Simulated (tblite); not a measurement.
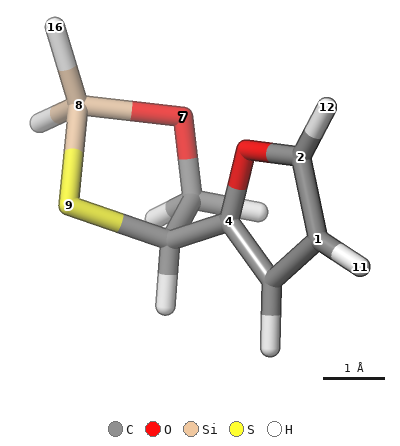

The input geometry (stick view, seen at a tilt; atoms are numbered from 1 in the order of the input). Bond lengths as drawn: C–C 1.39 to 1.52 Å, C–H 1.09 to 1.11 Å, C–O 1.31 to 1.37 Å, C–S 1.81 Å, H–Si 1.45 to 1.46 Å, O–Si 1.74 Å and S–Si 2.17 Å.

# C₆H₈O₂SSi: geometry relaxation (part 1 of 4)

The run: geometry relaxation of C₆H₈O₂SSi. Method and program: GFN2-xTB geometry optimisation, gas phase (tblite 0.8.0).

It belongs to a series of runs on one base structure; here: H on C replaced by 2-furyl.

Output
```
step      E/eV     max force
  0    -818.45293    2.743
  1    -818.75769    1.411
  2    -818.83583    0.661
  3    -818.88265    0.725
  4    -818.92285    0.541
  5    -818.95528    0.480
  6    -818.97873    0.405
  7    -819.00146    0.389
  8    -819.01911    0.379
  9    -819.03216    0.262
 10    -819.04280    0.294
 11    -819.05475    0.370
 12    -819.06989    0.364
 13    -819.08672    0.353
 14    -819.10298    0.294
 15    -819.11769    0.351
 16    -819.13001    0.296
 17    -819.13990    0.275
 18    -819.14819    0.275
 19    -819.15509    0.262
 20    -819.16038    0.189
 21    -819.16413    0.149
 22    -819.16701    0.133
 23    -819.16964    0.173
 24    -819.17251    0.179
 25    -819.17550    0.141
 26    -819.17789    0.133
 27    -819.17933    0.084
 28    -819.18009    0.081
 29    -819.18067    0.083
 30    -819.18139    0.080
 31    -819.18254    0.073
 32    -819.18359    0.094
 33    -819.18456    0.091
 34    -819.18589    0.105
 35    -819.18788    0.136
 36    -819.19073    0.146
 37    -819.19392    0.163
 38    -819.19683    0.169
 39    -819.19961    0.133
 40    -819.20298    0.184
 41    -819.20720    0.204
 42    -819.21130    0.158
 43    -819.21431    0.130
 44    -819.21545    0.241
 45    -819.21882    0.147
 46    -819.22131    0.120
 47    -819.22603    0.115
 48    -819.22914    0.106
 49    -819.23254    0.109
 50    -819.23500    0.135
 51    -819.23701    0.136
 52    -819.23943    0.125
 53    -819.24202    0.105
 54    -819.24417    0.131
 55    -819.24731    0.152
 56    -819.25081    0.138
 57    -819.25360    0.117
 58    -819.25544    0.087
 59    -819.25666    0.092
 60    -819.25774    0.088
 61    -819.25913    0.093
 62    -819.26084    0.097
 63    -819.26252    0.080
 64    -819.26365    0.060
 65    -819.26420    0.046
 66    -819.26446    0.032
 67    -819.26464    0.036
 68    -819.26480    0.026
 69    -819.26492    0.018
 70    -819.26500    0.018
 71    -819.26507    0.021
 72    -819.26513    0.018
 73    -819.26517    0.017
 74    -819.26521    0.013
 75    -819.26523    0.015
 76    -819.26526    0.014
 77    -819.26528    0.010
 78    -819.26530    0.008
```

Trajectory as extended XYZ (Å, eV, eV/Å), 44 of the 79 frames kept, from step=0 to step=78
```
18
Properties=species:S:1:pos:R:3:forces:R:3 step=0 energy=-818.45293
C     2.9534    0.4721   -0.0704    0.8810   1.1580   0.4450
C     2.1274    1.4461    0.4890    2.2570  -0.6710  -0.3470
O     0.8834    1.0307    0.3851   -1.6170   1.2250   0.6230
C     0.8437   -0.1238   -0.2347    1.0980  -1.9570  -0.8500
C    -0.3545   -0.9382   -0.5486   -0.5710  -0.1280  -0.3380
C    -1.3299   -0.2008   -1.4499    0.6790   0.6250  -0.9640
O    -1.8754    0.8497   -0.7554   -2.0160  -0.2560   1.8420
Si   -2.8400    0.0766    0.4691    1.2650   1.1170  -0.4060
S    -1.2908   -1.3642    0.9466   -0.6700  -0.0700   0.4910
C     2.1317   -0.5418   -0.5350   -0.4400  -0.7750  -0.4600
H     4.0381    0.4881   -0.1473   -0.5010   0.1290   0.1090
H     2.4703    2.3754    0.9648   -0.8550  -0.6690  -0.3120
H    -0.1280   -1.8814   -1.0591    0.5270   0.1700   0.3030
H    -0.7482    0.2114   -2.3051   -0.4150  -0.1750   0.1860
H    -2.1592   -0.8235   -1.8018    0.4540  -0.4260  -0.3270
H    -3.1774    0.9491    1.5899    0.2900  -0.0820  -0.4060
H    -3.9863   -0.5484   -0.1672   -0.0300  -0.0650  -0.0740
H     2.4331   -1.4707   -1.0463   -0.3350   0.8490   0.4840
18
Properties=species:S:1:pos:R:3:forces:R:3 step=2 energy=-818.83583
C     2.9694    0.4875   -0.0662    0.1680  -0.2000  -0.1520
C     2.1648    1.4301    0.4831   -0.3420  -0.2090  -0.0010
O     0.8632    1.0471    0.3906    0.4360  -0.3890  -0.3090
C     0.8611   -0.1602   -0.2468   -0.1300   0.0500   0.1930
C    -0.3690   -0.9413   -0.5572   -0.1140   0.0790   0.0300
C    -1.3228   -0.1834   -1.4654   -0.3080   0.2240   0.2300
O    -1.9286    0.8385   -0.7112   -0.3920  -0.0880  -0.0960
Si   -2.8102    0.1058    0.4590   -0.1740   0.0310   0.2490
S    -1.3096   -1.3661    0.9590   -0.2950  -0.0350   0.0920
C     2.1312   -0.5483   -0.5407    0.1700   0.1570   0.0500
H     4.0318    0.4928   -0.1443    0.2290   0.1300   0.0470
H     2.4463    2.3578    0.9566   -0.4330  -0.1750  -0.0760
H    -0.1125   -1.8784   -1.0505    0.2830  -0.0380   0.1430
H    -0.7575    0.2121   -2.3052   -0.1330   0.3380  -0.1380
H    -2.1413   -0.8341   -1.8122    0.4950  -0.1410  -0.2790
H    -3.1678    0.9477    1.5778    0.2470   0.1010  -0.1900
H    -3.9832   -0.5486   -0.1670    0.2970   0.0980   0.1600
H     2.4258   -1.4527   -1.0359   -0.0050   0.0670   0.0470
18
Properties=species:S:1:pos:R:3:forces:R:3 step=4 energy=-818.92285
C     2.9814    0.4819   -0.0728    0.1760  -0.0060  -0.0070
C     2.1618    1.4112    0.4797   -0.0350   0.0130  -0.0290
O     0.8771    1.0310    0.3761   -0.2020  -0.0770   0.0500
C     0.8615   -0.1718   -0.2411    0.0430  -0.0610  -0.0290
C    -0.3796   -0.9379   -0.5571    0.1300   0.0870   0.1800
C    -1.3348   -0.1645   -1.4599    0.1160  -0.0650  -0.0360
O    -1.9684    0.8325   -0.7062    0.0670   0.1670  -0.5080
Si   -2.8124    0.1129    0.4720   -0.2850  -0.4170   0.1930
S    -1.3334   -1.3689    0.9678   -0.0270  -0.0300  -0.1070
C     2.1404   -0.5420   -0.5396   -0.0930  -0.2780  -0.0880
H     4.0456    0.5025   -0.1406    0.1470   0.0720   0.0170
H     2.4109    2.3420    0.9497   -0.2630   0.0290   0.0280
H    -0.0910   -1.8780   -1.0380    0.0100   0.1020   0.1300
H    -0.7708    0.2337   -2.3106   -0.1920   0.3480   0.1550
H    -2.1063   -0.8471   -1.8336    0.1560  -0.1080  -0.2160
H    -3.1497    0.9567    1.5652    0.1040   0.4120   0.2290
H    -3.9649   -0.5433   -0.1569    0.0390  -0.0270   0.1180
H     2.4240   -1.4446   -1.0305    0.1110  -0.1610  -0.0810
18
Properties=species:S:1:pos:R:3:forces:R:3 step=5 energy=-818.95528
C     2.9910    0.4782   -0.0766   -0.1510   0.0670   0.0750
C     2.1594    1.4022    0.4774    0.1310  -0.0440  -0.1150
O     0.8795    1.0210    0.3699   -0.2930   0.0720   0.1890
C     0.8626   -0.1790   -0.2389    0.1490  -0.0970  -0.0950
C    -0.3818   -0.9344   -0.5529    0.1380   0.0500   0.1200
C    -1.3379   -0.1564   -1.4582    0.2000  -0.1780  -0.1200
O    -1.9878    0.8329   -0.7149   -0.0130  -0.0060  -0.2550
Si   -2.8193    0.1070    0.4822   -0.0170  -0.1210   0.0110
S    -1.3461   -1.3710    0.9697    0.1160  -0.0540  -0.1430
C     2.1435   -0.5448   -0.5409   -0.0350  -0.2160  -0.0350
H     4.0561    0.5091   -0.1382    0.0890   0.0360  -0.0010
H     2.3866    2.3346    0.9468   -0.1570   0.1410   0.0810
H    -0.0800   -1.8751   -1.0284   -0.1120   0.1300   0.1100
H    -0.7820    0.2529   -2.3095   -0.1150   0.3250   0.1990
H    -2.0848   -0.8563   -1.8495    0.0440  -0.0680  -0.1500
H    -3.1382    0.9714    1.5646    0.0860   0.4050   0.2420
H    -3.9551   -0.5414   -0.1491   -0.2100  -0.1550   0.0370
H     2.4257   -1.4445   -1.0299    0.1500  -0.2860  -0.1480
18
Properties=species:S:1:pos:R:3:forces:R:3 step=7 energy=-819.00146
C     2.9994    0.4730   -0.0801   -0.2370   0.0560   0.0770
C     2.1568    1.3915    0.4709    0.0320   0.0300  -0.0460
O     0.8744    1.0072    0.3692    0.0440   0.0030   0.1110
C     0.8700   -0.1919   -0.2383    0.1030   0.0060  -0.0150
C    -0.3791   -0.9271   -0.5428    0.0110  -0.0070  -0.0900
C    -1.3348   -0.1537   -1.4605    0.0640  -0.1030  -0.0890
O    -2.0201    0.8270   -0.7362   -0.1090  -0.3280   0.1530
Si   -2.8277    0.1012    0.4975    0.1090   0.3570  -0.1080
S    -1.3572   -1.3777    0.9652    0.1910  -0.0300  -0.0850
C     2.1499   -0.5592   -0.5439    0.1330  -0.0540   0.0280
H     4.0722    0.5206   -0.1348   -0.2060  -0.0160  -0.0130
H     2.3428    2.3300    0.9462    0.0180   0.1340   0.0600
H    -0.0704   -1.8654   -1.0090   -0.1690  -0.0250  -0.0110
H    -0.8022    0.2999   -2.2987    0.1110   0.2130   0.1200
H    -2.0496   -0.8731   -1.8808   -0.0090  -0.0050  -0.0450
H    -3.1146    1.0122    1.5724    0.1360   0.1340  -0.0380
H    -3.9548   -0.5486   -0.1357   -0.3210  -0.1930   0.0650
H     2.4364   -1.4597   -1.0367    0.1000  -0.1700  -0.0760
18
Properties=species:S:1:pos:R:3:forces:R:3 step=9 energy=-819.03216
C     2.9959    0.4714   -0.0787   -0.1000   0.0320   0.0310
C     2.1536    1.3929    0.4675   -0.0380  -0.0090   0.0410
O     0.8730    0.9976    0.3753    0.1490  -0.0990  -0.0600
C     0.8801   -0.1993   -0.2392   -0.0350  -0.0200   0.0280
C    -0.3747   -0.9224   -0.5411   -0.0200  -0.0530  -0.1590
C    -1.3284   -0.1590   -1.4673   -0.0600   0.0710  -0.0240
O    -2.0410    0.8065   -0.7470   -0.0510  -0.1670   0.1120
Si   -2.8327    0.1117    0.5028   -0.1070   0.0440  -0.0240
S    -1.3519   -1.3823    0.9558   -0.0050   0.1150   0.0090
C     2.1590   -0.5742   -0.5451    0.0900   0.0770   0.0460
H     4.0681    0.5265   -0.1336   -0.1750  -0.0140  -0.0150
H     2.3181    2.3350    0.9491    0.1000   0.0410  -0.0010
H    -0.0761   -1.8619   -0.9988   -0.0820  -0.1750  -0.1250
H    -0.8075    0.3428   -2.2832    0.1940   0.0580   0.0410
H    -2.0294   -0.8834   -1.9033    0.0410   0.0180  -0.0460
H    -3.0915    1.0475    1.5763    0.1520  -0.0160  -0.1940
H    -3.9731   -0.5641   -0.1208   -0.0680  -0.0170   0.2520
H     2.4499   -1.4792   -1.0454    0.0150   0.1140   0.0880
18
Properties=species:S:1:pos:R:3:forces:R:3 step=11 energy=-819.05475
C     2.9889    0.4723   -0.0756    0.0230   0.0650   0.0330
C     2.1497    1.3959    0.4694   -0.0190  -0.1000   0.0350
O     0.8775    0.9856    0.3772   -0.1360  -0.0140  -0.0560
C     0.8874   -0.2089   -0.2399   -0.1190  -0.0510  -0.0120
C    -0.3724   -0.9236   -0.5508    0.0040  -0.1000  -0.0380
C    -1.3257   -0.1585   -1.4755    0.0090   0.0760  -0.0040
O    -2.0592    0.7816   -0.7488    0.0260   0.1530  -0.1340
Si   -2.8441    0.1193    0.5057   -0.1270  -0.3340   0.0960
S    -1.3482   -1.3766    0.9493   -0.0980   0.1360   0.0450
C     2.1683   -0.5804   -0.5425   -0.0620   0.0310   0.0010
H     4.0529    0.5300   -0.1339    0.1330   0.0140  -0.0200
H     2.3077    2.3410    0.9508    0.0990  -0.0240  -0.0300
H    -0.0873   -1.8716   -1.0009   -0.0380  -0.1210  -0.1380
H    -0.7973    0.3783   -2.2673    0.1170  -0.0610   0.0360
H    -2.0121   -0.8894   -1.9239    0.0690   0.0700  -0.1070
H    -3.0634    1.0740    1.5659    0.1030   0.0260  -0.1340
H    -3.9931   -0.5772   -0.0903   -0.0050   0.0480   0.2970
H     2.4617   -1.4855   -1.0453    0.0190   0.1860   0.1290
18
Properties=species:S:1:pos:R:3:forces:R:3 step=13 energy=-819.08672
C     2.9827    0.4759   -0.0700    0.0990   0.0760   0.0500
C     2.1398    1.3932    0.4763   -0.0500  -0.1200  -0.0190
O     0.8744    0.9656    0.3749   -0.3270   0.1280   0.0330
C     0.8917   -0.2291   -0.2421   -0.1770   0.0340  -0.0340
C    -0.3716   -0.9341   -0.5692   -0.0400  -0.0710   0.1530
C    -1.3216   -0.1500   -1.4882    0.1040  -0.0200   0.0210
O    -2.0932    0.7516   -0.7576   -0.0080   0.1920  -0.1990
Si   -2.8664    0.1105    0.5157    0.1620  -0.1980   0.0080
S    -1.3515   -1.3589    0.9445    0.0180  -0.0730   0.0700
C     2.1769   -0.5834   -0.5364   -0.0970  -0.0560  -0.0560
H     4.0413    0.5376   -0.1355    0.3210   0.0410  -0.0060
H     2.2959    2.3449    0.9494    0.0340  -0.1040  -0.0440
H    -0.1062   -1.8957   -1.0142   -0.0400   0.0740  -0.0670
H    -0.7728    0.4293   -2.2403   -0.0080  -0.1790   0.0460
H    -1.9756   -0.8926   -1.9674    0.0620   0.1950  -0.1680
H    -3.0091    1.1176    1.5365    0.0180   0.0390  -0.0550
H    -4.0261   -0.5948   -0.0177   -0.1350  -0.0110   0.2160
H     2.4825   -1.4814   -1.0352    0.0650   0.0530   0.0510
18
Properties=species:S:1:pos:R:3:forces:R:3 step=15 energy=-819.11769
C     2.9823    0.4814   -0.0627   -0.0070  -0.0170   0.0170
C     2.1236    1.3840    0.4833   -0.0410  -0.0100  -0.0610
O     0.8553    0.9534    0.3724   -0.0250   0.0780   0.0240
C     0.8864   -0.2450   -0.2457   -0.0880   0.1180   0.0040
C    -0.3764   -0.9497   -0.5790   -0.0800   0.0530   0.1690
C    -1.3138   -0.1419   -1.4975    0.0290  -0.0840   0.0510
O    -2.1263    0.7322   -0.7756   -0.0360  -0.0640  -0.0720
Si   -2.8762    0.0930    0.5234    0.2410   0.2090  -0.1460
S    -1.3526   -1.3471    0.9465    0.1570  -0.2890   0.0730
C     2.1771   -0.5821   -0.5306    0.0440  -0.0590  -0.0570
H     4.0477    0.5474   -0.1372    0.0160   0.0440   0.0530
H     2.2899    2.3403    0.9443   -0.0690  -0.1030  -0.0080
H    -0.1278   -1.9157   -1.0339   -0.0310   0.2070   0.0430
H    -0.7456    0.4627   -2.2127   -0.0030  -0.1530   0.0100
H    -1.9369   -0.8800   -2.0203    0.0040   0.2050  -0.1760
H    -2.9553    1.1571    1.4995   -0.0390  -0.0510  -0.0560
H    -4.0667   -0.6114    0.0704   -0.1040  -0.0120   0.1590
H     2.5067   -1.4725   -1.0210    0.0330  -0.0710  -0.0260
18
Properties=species:S:1:pos:R:3:forces:R:3 step=16 energy=-819.13001
C     2.9827    0.4830   -0.0596   -0.0660  -0.0790  -0.0240
C     2.1162    1.3797    0.4844   -0.0100   0.0460  -0.0590
O     0.8457    0.9517    0.3719    0.1500   0.0070  -0.0160
C     0.8819   -0.2475   -0.2473    0.0580   0.0810   0.0080
C    -0.3805   -0.9547   -0.5773   -0.0660   0.0910   0.0960
C    -1.3099   -0.1409   -1.4991   -0.0290  -0.0630   0.0200
O    -2.1379    0.7261   -0.7860   -0.0240  -0.1460  -0.0120
Si   -2.8736    0.0891    0.5230    0.1400   0.2200  -0.1390
S    -1.3494   -1.3502    0.9497    0.1120  -0.2600   0.0500
C     2.1763   -0.5821   -0.5297    0.0200   0.0110  -0.0080
H     4.0527    0.5522   -0.1365   -0.1740   0.0350   0.0790
H     2.2870    2.3353    0.9420   -0.0940  -0.0470   0.0270
H    -0.1364   -1.9175   -1.0407   -0.0070   0.1910   0.0730
H    -0.7357    0.4686   -2.2026    0.0500  -0.1020  -0.0080
H    -1.9230   -0.8687   -2.0443   -0.0270   0.1370  -0.1550
H    -2.9374    1.1695    1.4843   -0.0460  -0.0720  -0.0490
H    -4.0839   -0.6170    0.1075    0.0200   0.0420   0.1600
H     2.5164   -1.4704   -1.0160   -0.0050  -0.0930  -0.0420
18
Properties=species:S:1:pos:R:3:forces:R:3 step=18 energy=-819.14819
C     2.9802    0.4814   -0.0569   -0.0870  -0.0480  -0.0400
C     2.1074    1.3751    0.4818    0.0600   0.0700  -0.0280
O     0.8393    0.9482    0.3702    0.1640  -0.0450  -0.0580
C     0.8798   -0.2498   -0.2494    0.0570  -0.0180   0.0100
C    -0.3879   -0.9555   -0.5697    0.0210   0.0730  -0.0510
C    -1.3053   -0.1422   -1.5025   -0.0480   0.0060  -0.0840
O    -2.1580    0.7101   -0.8047    0.0140  -0.1060  -0.0170
Si   -2.8658    0.0908    0.5196   -0.0310  -0.0220   0.0650
S    -1.3425   -1.3669    0.9553   -0.0820  -0.0140  -0.0380
C     2.1765   -0.5849   -0.5300    0.0050  -0.0170  -0.0050
H     4.0511    0.5618   -0.1306   -0.2290   0.0020   0.0770
H     2.2728    2.3270    0.9410   -0.0540   0.0750   0.0780
H    -0.1470   -1.9094   -1.0440    0.0510   0.0420   0.0480
H    -0.7209    0.4772   -2.1872    0.1180  -0.0350   0.0000
H    -1.9016   -0.8490   -2.0895   -0.0370   0.0060  -0.0700
H    -2.9124    1.1880    1.4622   -0.0360  -0.0630  -0.0210
H    -4.1039   -0.6220    0.1698    0.1990   0.1220   0.1460
H     2.5298   -1.4735   -1.0118   -0.0850  -0.0290  -0.0130
18
Properties=species:S:1:pos:R:3:forces:R:3 step=20 energy=-819.16038
C     2.9731    0.4783   -0.0565   -0.0140   0.0270  -0.0110
C     2.1038    1.3752    0.4783    0.0000   0.0340   0.0060
O     0.8420    0.9406    0.3658   -0.0830   0.0330  -0.0120
C     0.8819   -0.2564   -0.2507   -0.0190  -0.0230  -0.0060
C    -0.3921   -0.9525   -0.5691    0.0230  -0.0250  -0.0870
C    -1.3033   -0.1417   -1.5126    0.0220   0.0050  -0.0760
O    -2.1800    0.6868   -0.8209   -0.0010  -0.0120  -0.0450
Si   -2.8628    0.0911    0.5237    0.0210  -0.1000   0.1200
S    -1.3439   -1.3782    0.9552   -0.1040   0.1100  -0.1070
C     2.1791   -0.5910   -0.5307   -0.0720  -0.0270   0.0020
H     4.0366    0.5706   -0.1215    0.0360  -0.0250   0.0300
H     2.2539    2.3257    0.9451    0.0070   0.0730   0.0560
H    -0.1526   -1.9032   -1.0431    0.0780  -0.0750   0.0000
H    -0.7017    0.4911   -2.1716    0.0690  -0.0080   0.0180
H    -1.8809   -0.8361   -2.1342    0.0080  -0.0290   0.0020
H    -2.8883    1.2059    1.4422   -0.0290  -0.0130   0.0380
H    -4.1106   -0.6211    0.2334    0.1420   0.0870   0.0890
H     2.5371   -1.4789   -1.0093   -0.0830  -0.0330  -0.0170
18
Properties=species:S:1:pos:R:3:forces:R:3 step=22 energy=-819.16701
C     2.9672    0.4784   -0.0562    0.0150   0.0380   0.0180
C     2.0992    1.3771    0.4776   -0.0690  -0.0020   0.0050
O     0.8384    0.9370    0.3618   -0.1190   0.0590   0.0120
C     0.8803   -0.2619   -0.2518   -0.0510   0.0410  -0.0120
C    -0.3942   -0.9541   -0.5760    0.0020  -0.0640  -0.0420
C    -1.3008   -0.1404   -1.5234    0.0370  -0.0300  -0.0010
O    -2.1964    0.6686   -0.8327   -0.0080  -0.0080  -0.0260
Si   -2.8590    0.0874    0.5319    0.0930   0.0770  -0.0160
S    -1.3499   -1.3779    0.9489    0.0380  -0.0060  -0.0800
C     2.1776   -0.5949   -0.5301   -0.0440   0.0190   0.0160
H     4.0293    0.5746   -0.1142    0.0990  -0.0380   0.0080
H     2.2435    2.3284    0.9502    0.0080  -0.0110   0.0000
H    -0.1531   -1.9068   -1.0450    0.0640  -0.0760  -0.0100
H    -0.6825    0.5011   -2.1592   -0.0110   0.0210   0.0120
H    -1.8649   -0.8285   -2.1649    0.0370  -0.0250   0.0110
H    -2.8711    1.2178    1.4285   -0.0190   0.0240   0.0830
H    -4.1101   -0.6168    0.2854    0.0040   0.0100   0.0350
H     2.5376   -1.4827   -1.0071   -0.0750  -0.0280  -0.0140
18
Properties=species:S:1:pos:R:3:forces:R:3 step=24 energy=-819.17251
C     2.9630    0.4809   -0.0550   -0.0150  -0.0020   0.0320
C     2.0909    1.3791    0.4771   -0.0420  -0.0180   0.0020
O     0.8279    0.9391    0.3589    0.0110   0.0050  -0.0190
C     0.8748   -0.2620   -0.2535   -0.0120   0.0480  -0.0200
C    -0.3951   -0.9596   -0.5843    0.0180  -0.0420  -0.0010
C    -1.2966   -0.1421   -1.5322    0.0080  -0.0310   0.0180
O    -2.2073    0.6548   -0.8449    0.0210  -0.0090  -0.0120
Si   -2.8490    0.0900    0.5375    0.0330   0.1550  -0.0840
S    -1.3517   -1.3794    0.9377    0.1090  -0.1170   0.0060
C     2.1726   -0.5961   -0.5287    0.0100   0.0720   0.0210
H     4.0296    0.5742   -0.1071   -0.0490  -0.0370   0.0110
H     2.2365    2.3298    0.9547   -0.0120  -0.0640  -0.0390
H    -0.1471   -1.9147   -1.0468    0.0390  -0.0350  -0.0220
H    -0.6682    0.5078   -2.1498   -0.0530   0.0310  -0.0070
H    -1.8512   -0.8242   -2.1869    0.0430  -0.0340  -0.0100
H    -2.8616    1.2268    1.4258    0.0140   0.0390   0.0860
H    -4.1060   -0.6104    0.3276   -0.0380  -0.0110   0.0060
H     2.5299   -1.4875   -1.0065   -0.0860   0.0510   0.0310
```

Run time: the GFN2-xTB geometry optimisation behind this (18 atoms in its input) took 1.4 s of wall time on one thread of Arm Neoverse N1, with a peak memory of 0.18 GiB. The host was shared with other jobs.
